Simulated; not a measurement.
## Starting-point dependence of the GW gap of SiO2 (I-42d)

Aim: G0W0 for SiO2 (I-42d) on several starting functionals, at one mesh, band count and screening cutoff.

Calculated with an electronic-structure code; G0W0 on several functionals, plane waves, PAW.

## (1) The structure

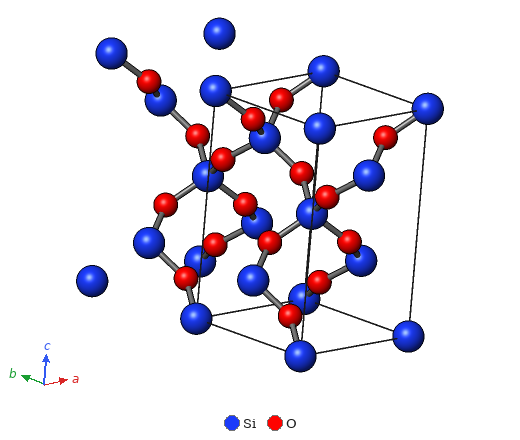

The cell as given, slightly off an axis (silicon blue, oxygen red). 1×2×1 cells are drawn. This picture shows the conventional cell, with its axes. Bonds to atoms that aren't drawn are left out. Some periodic images of atoms are drawn too.

The cell and positions come from the Crystallography Open Database and are kept as given unless a step says otherwise.

## (2) G0W0 on LDA

G0W0 replaces the xc potential by the self-energy, built once from these orbitals. Only a window of levels is corrected, while the sums run over the empty bands that the input names. This step takes hard PAW files.

This step: G0W0 on LDA, plane waves, PAW.

Contents of input.yaml:

```yaml
crystal:
  lattice:
    - [-2.37405, 2.37405, 3.744]
    - [2.37405, -2.37405, 3.744]
    - [2.37405, 2.37405, -3.744]
  atoms:
    - { symbol: Si, position: [0.0, 0.0, 0.0] }
    - { symbol: Si, position: [0.75, 0.25, 0.5] }
    - { symbol: O, position: [0.99838, 0.625, 0.87338] }
    - { symbol: O, position: [0.375, 0.24838, 0.37338] }
    - { symbol: O, position: [0.75162, 0.125, 0.12662] }
    - { symbol: O, position: [0.875, 0.00162, 0.62662] }
kpoints:
  mp_grid: { grid: [6, 6, 6] }
hamiltonian:
  xc: lda
  pseudopotentials: { kind: paw, source: dft }
scf:
  occupations: { method: fixed }
gw:
  n_empty_bands: 501
  ecut_chi: 190.0
  qp_bands: [v2, c2]
  qp_kpoints: band_edges
  screening: { model: contour_deformation }
```

Started as:

```
$ dft run input.yaml --threads 4 --pin off --max-ram 138240MiB --backend cuda --events-out ev --progress --plain --runs-dir out --devices 1 --max-vram 26GiB
```

Numbers of over 12 decimals in the logs are rounded to 6 here.

The program printed:

```text
GPUs: using 1 of 1 available (devices: 1).
Engine: dft, x86_64-unknown-linux-gnu
Pseudopotentials: kind: paw
Pseudopotential: Si, paw, valence charge 4, recommended cutoff 460 eV (normal), Si.paw
Pseudopotential: O, paw, valence charge 6, recommended cutoff 930 eV (normal), O.paw
Functional definition: SPW92
  exchange = slater_x
  correlation = pw_c
device memory: the entry about to start is reckoned to put 2.1 GiB on a device that reports 59.1 GiB free (of which the cap on the GPU budget leaves the run 26.0 GiB)
GPU FFT provider: cuFFT
GPU libraries: cuBLAS 13.8.2, cuFFT 12.4.0, cuSOLVER 12.3.4
Crystal: 6 atoms, lattice volume = 84.406 Å³
Basis set: ecut = 930 eV, 5431 PW (Γ)
Bands: 22, of which v1, the nominal top of the filled ones, is band 16 counted from 1 (15 counted from 0)
Symmetry: 8 space group operations
Space group: I-42d (ITA 122), of the structure as read, at distance tolerance 4.4e-5 Å
k-points: 30 of 216 (time reversal used)
Non-local potential: Si, projectors of the file, l = 0: 2, l = 1: 3, l = 2: 1
Non-local potential: O, projectors of the file, l = 0: 2, l = 1: 2, l = 2: 1
PAW form: soft (Blöchl's): semilocal exchange-correlation on the pseudo side does not see the compensation charge
PAW frozen core: Si, regenerated for the run's functional, and the local potential with it (the file was generated under x = pbe(κ = 0.804, μ = 0.219515), c = pbe(β = 0.066725))
PAW frozen core: O, regenerated for the run's functional, and the local potential with it (the file was generated under x = pbe(κ = 0.804, μ = 0.219515), c = pbe(β = 0.066725))
PAW one-centre angular grid: Si, 110 points (default); XC on 64 Gauss nodes
PAW one-centre angular grid: O, 110 points (default); XC on 64 Gauss nodes
Initial density: superposition of atomic densities (chi_scale 0.1, normalization cell, long waves kept (reshape's long-wave potential 0.00 eV rms))
Initial wavefunctions: pseudopotential atomic-orbital guess
GPU buffer pool allocated for 216000 grid points (all kernels)
GPU transforms: local potential and band sums: pruned to the plane-wave sphere, on 50×50×54
Functional: x = slater, c = lda
SCF iter   1: F=—  HF=-3448.475429 eV  |F-HF|=—  |Δ(HF+E_count)|=         —  Δρ=1.20e-1  dr2=1.06e1  ethr=3.10e-3  ⟨swp⟩=5.8  Hψ=3511  notcnv=0  defer=80
preconditioner: auto → none  [insulator: Δε(μ)=7.316 eV  Ē_g=17.707 eV  n_scr=14 (ndim 8)  ℏωp=22.9 eV  f_vac=0.102  ε∞_Penn≈2.7]
SCF iter   2: F=—  HF=-3445.710175 eV  |F-HF|=—  |Δ(HF+E_count)|=    2.77e0  Δρ=6.66e-2  dr2=1.66e0  ethr=3.10e-3  ⟨swp⟩=4.4  Hψ=1953  notcnv=0  defer=108
SCF iter   3: F=—  HF=-3445.249430 eV  |F-HF|=—  |Δ(HF+E_count)|=   4.61e-1  Δρ=1.95e-2  dr2=1.36e-1  ethr=3.10e-3  ⟨swp⟩=2.0  Hψ=1356  notcnv=0  defer=98
SCF iter   4: F=—  HF=-3445.227195 eV  |F-HF|=—  |Δ(HF+E_count)|=   2.22e-2  Δρ=1.38e-3  dr2=5.59e-4  ethr=4.26e-4  ⟨swp⟩=3.0  Hψ=1046  notcnv=0  defer=119
SCF iter   5: F=—  HF=-3445.227296 eV  |F-HF|=—  |Δ(HF+E_count)|=   1.01e-4  Δρ=2.30e-4  dr2=1.48e-5  ethr=1.75e-6  ⟨swp⟩=2.2  Hψ=1155  notcnv=0  defer=119
SCF iter   6: F=-3445.227296 eV  HF=-3445.227296 eV  |F-HF|=8.37e-9  |Δ(HF+E_count)|=   1.19e-9  Δρ=2.33e-5  dr2=8.15e-8  ethr=3.13e-10  ⟨swp⟩=13.3  Hψ=4506  notcnv=0
SCF 1 converged in 6 iterations: F = -3445.227296 eV  dr2 = 8.15e-8
  greatest PAW one-centre occupation: 0.511 electrons in one spin orbital (limit 2), on the O atom at site 3 (counted from 0), in its partial waves of l = 0
device memory: the entry about to start is reckoned to put 2.1 GiB (of the 2.3 GiB reckoned in all, the device holds 0.3 GiB already) on a device that reports 58.8 GiB free (of which the cap on the GPU budget leaves the run 25.7 GiB)
NSCF: frozen V_eff on 30 k-points, pencils in batches of 32, up to order 88
the band table was solved once the SCF had ended and its energy, with any forces and stress, was formed, with the checks that follow a solve (3637 applications of the Hamiltonian). They found nothing against the state; the energy, forces and stress were not computed again (output.eigenvalues in the input reference)
device memory: the entry about to start is reckoned to put 10.9 GiB on a device that reports 59.0 GiB free (of which the cap on the GPU budget leaves the run 26.0 GiB)
NSCF: frozen V_eff on 30 k-points
G₀W₀ screening: q 1/30
[... further progress lines ...]
device memory: the entry about to start is reckoned to put 0.7 GiB on a device that reports 69.9 GiB free (of which the cap on the GPU budget leaves the run 26.0 GiB)
NSCF: frozen V_eff on 1 k-points
device memory: the entry about to start is reckoned to put 0.7 GiB on a device that reports 69.9 GiB free (of which the cap on the GPU budget leaves the run 26.0 GiB)
NSCF: frozen V_eff on 1 k-points
device memory: the entry about to start is reckoned to put 0.8 GiB on a device that reports 69.9 GiB free (of which the cap on the GPU budget leaves the run 26.0 GiB)
NSCF: frozen V_eff on 1 k-points
SCF converged after 6 iterations
Free energy (F): -3445.227296 eV
Harris-Foulkes:  -3445.227296 eV  (|F-HF|=8.37e-9)
Internal energy: -3445.227296 eV  (E = F + TS)
E sigma→0 (E₀):  -3445.227296 eV
Fermi energy:    0.821737 eV
--- Per-component energies (eV) ---
  E_band       = -180.691911
  E_kinetic    = 1068.019900
  E_local      = -2613.010295  (includes V_loc(G=0)·N_el)
  E_nonlocal   = 396.497738
  E_hartree    = 802.684077
  E_xc         = -469.510684
  E_vxc        = -548.389086  (∫ρ·V_xc dr)
  E_paw        = -1501.764557  (= ΣΔE_a)
  E_vpaw       = -89.176037  (= ΣTr[D̂ρ^β])
  E_aug_tail   = 0.000075  (compensation charges beyond the density's cutoff)
  E_ewald      = -1128.700283
  E_core_change = 0.556735  (= ΣΔE_core)
  E_smearing   = -0.000000  (= −TS)
  E_closure    = -0.000000  (closes the sum)
  Σ components = -3445.227296   (vs F -3445.227296, Δ=0.00e0)
--- Band table (eV; the first three rows and the last of 30) ---
  k-point 0: bands = [... 12 lower, -0.5049, -0.2160, 0.8217, 0.8217, 6.6473, 9.2731, 11.9197, 11.9197, ... 2 higher]
  k-point 1: bands = [... 12 lower, -0.5184, -0.0502, 0.7714, 0.7764, 7.2847, 9.7007, 11.0893, 11.6889, ... 2 higher]
  k-point 2: bands = [... 12 lower, -0.3111, 0.1625, 0.6572, 0.6716, 8.7148, 10.5776, 10.5896, 10.9830, ... 2 higher]
  k-point 29: bands = [... 12 lower, -0.6819, -0.6819, 0.7184, 0.7184, 9.6194, 9.6194, 10.2925, 10.2925, ... 2 higher]
--- G₀W₀: contour deformation, 6 samples at zero and on the imaginary axis and 3 off it, 216 q-points, 501 empty bands' worth ---
  eigenvalues of the whole cell's RPA ε∞ on this k-mesh (on a slab, of 1 + 4πα/V) = 2.2389, 2.2389, 2.2953; static W/v taken at q = 0 is 0.442991
  bands read: the sum over 517 bands ends inside a degenerate multiplet in 5 slots, whose members it reads at an even weight; the widest, k=3: bands 517 to 518 (counted from 1) at 1/2 each
  gw.qp_kpoints: band_edges: 30 of 30 stored k-points solved, in 1 pass; an edge of the gap read off the rows below is read off those points alone
    ik  band        ε_KS         Σx   Σc(E_QP)       V_xc       Z   E_QP_lin       E_QP  E_QP is
     0    15      0.8217   -26.3202     3.9007   -20.5019  0.7998    -1.1287    -1.0958  root
     0    16      0.8217   -26.3202     3.9007   -20.5019  0.7998    -1.1287    -1.0958  root
     0    17      6.6473    -7.1591    -3.3549   -11.9548  0.8673     8.0987     8.0881  root
     0    18      9.2731    -5.4667    -3.9199   -11.1421  0.8625    11.0475    11.0286  root
     1    15      0.7714   -26.3269     3.9013   -20.5111  0.7996    -1.1758    -1.1430  root
     1    16      0.7764   -26.3104     3.9105   -20.4800  0.7995    -1.1765    -1.1434  root
     1    17      7.2847    -7.6515    -3.3922   -12.5443  0.8628     8.7974     8.7853  root
     1    18      9.7007    -5.7061    -4.0047   -11.5182  0.8593    11.5290    11.5081  root
     2    15      0.6572   -26.3404     3.9272   -20.4887  0.7991    -1.3007    -1.2672  root
     2    16      0.6716   -26.4495     3.9028   -20.6404  0.7993    -1.2672    -1.2347  root
     2    17      8.7148    -8.2012    -3.5766   -13.4305  0.8544    10.3840    10.3675  root
     2    18     10.5776    -7.7580    -4.2791   -14.0425  0.8519    12.6106    12.5830  root
     3    15      0.5894   -26.5361     3.9060   -20.7228  0.7992    -1.3503    -1.3177  root
     3    16      0.5894   -26.5361     3.9060   -20.7228  0.7992    -1.3503    -1.3177  root
     3    17     10.0697    -7.5917    -3.8077   -13.1648  0.8511    11.8561    11.8351  root
     3    18     10.0697    -7.5917    -3.8077   -13.1648  0.8511    11.8561    11.8351  root
     4    15      0.7770   -26.2542     3.9015   -20.4323  0.7997    -1.1765    -1.1434  root
     4    16      0.7856   -26.3432     3.9060   -20.5210  0.7995    -1.1634    -1.1305  root
     4    17      7.1027    -7.4839    -3.3785   -12.3425  0.8643     8.5944     8.5828  root
     4    18      9.5497    -5.6711    -3.9534   -11.4063  0.8603    11.3514    11.3314  root
     5    15      0.6591   -26.3652     3.9127   -20.5379  0.7991    -1.2885    -1.2554  root
     5    16      0.7169   -26.2265     3.9099   -20.3928  0.7996    -1.2402    -1.2068  root
     5    17      8.1372    -7.9896    -3.5099   -13.0927  0.8579     9.7450     9.7304  root
     5    18     10.2378    -5.9462    -4.0491   -11.8357  0.8562    12.1009    12.0782  root
[...]
28    15      0.6307   -26.3060     3.9151   -20.4770  0.7990    -1.3164    -1.2832  root
    28    16      0.6307   -26.3060     3.9151   -20.4770  0.7990    -1.3164    -1.2832  root
    28    17      9.9011    -7.7665    -3.8443   -13.3985  0.8506    11.7102    11.6888  root
    28    18      9.9011    -7.7665    -3.8443   -13.3985  0.8506    11.7102    11.6888  root
    29    15      0.7184   -26.4136     3.9028   -20.6091  0.7993    -1.2157    -1.1833  root
    29    16      0.7184   -26.4136     3.9028   -20.6091  0.7993    -1.2157    -1.1833  root
    29    17      9.6194    -7.3861    -3.6377   -12.7007  0.8540    11.3143    11.2962  root
    29    18      9.6194    -7.3861    -3.6377   -12.7007  0.8540    11.3143    11.2962  root
```

The job ended after 3.1 min (1 × NVIDIA H100 80GB HBM3 (shared by 3 runs) with 4 threads of AMD EPYC 7R13 (Zen 3), shared host; peak memory 4.1 GiB).

Reading the cycles: dr2 is the Hartree energy of the density residual (eV), the measure of convergence; HF is the Harris–Foulkes estimate of the energy, which meets the free energy F at convergence.

Numbers from this step:

```
bands summed                                 : 517
RPA ε∞ on this mesh (eigenvalues)            : 2.239, 2.239, 2.295
plane waves in the screening matrix          : 501
q-points in the mesh                         : 216
G0W0 gap on the mesh                         : 9.184 eV
k of the valence top                         : 0, 0, 0
k of the conduction bottom                   : 0, 0, 0
starting gap on the mesh                     : 5.826 eV
Z at the valence top                         : 0.7998
Z at the conduction bottom                   : 0.8673
least direct G0W0 gap on the computed points : 9.184 eV
```

The gap on the mesh goes from 5.83 eV to 9.18 eV, a correction of +3.36 eV. Between the two edge states, bare exchange in place of the xc potential would open the gap by 10.61 eV, and correlation takes back 7.26 eV.

(Part 1 of 2 ends here.)

[Paths, hosts, dates, memory and timing lines, banners, echoed tables and standing remarks are left out of the program output.]

[Logs are printed without paths, hosts, clocks, repeated set-up lines and the standing remarks that a program may print on its own settings, such as how far it seeks lower states.]

[Runs of the session that timed out or met a known fault of the program may be left out.]

[Cells called generated may have been cut or substituted from an entry of the Crystallography Open Database or the Materials Project.]

[Hosts, paths, dates, database ids (printed as entryN), source tags and the programs' standing remarks are cut or masked in the printed files.]
